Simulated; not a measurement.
# Atoms in CdO

CdO in the hexagonal space group P6₃mc, with a = 3.583 Å and c = 5.569 Å. The picture shows the structure after relaxing cell and atoms with LDA.

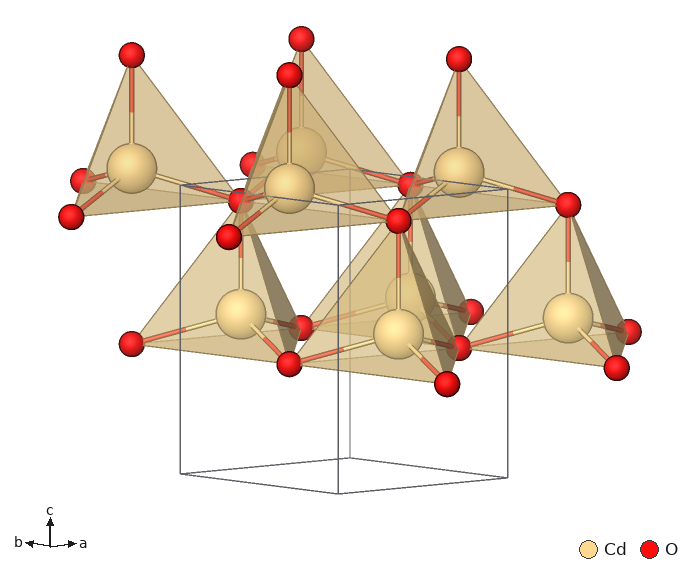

The Cd atoms sit inside the shaded polyhedra. Thin lines mark the conventional cell. Atoms beyond the cell are drawn where they complete the neighbours of those inside.

Around each Cd lie four O, at the corners of a tetrahedron, 2.15–2.18 Å away. The CdO₄ tetrahedra share corners with one another. Each O is bound to four Cd. The bonds link all atoms into one three-dimensional net.

With 2 formula units in a cell of 61.9 Å³ the density is 6.89 g/cm³. The structure was constructed for the calculation and doesn't come from an experiment.

The run (cell relaxation, LDA, CdO, 8 atoms, k-mesh 8×5×5, cutoff 420 eV) took 54 s on 4 threads of Arm Neoverse V2, shared host.
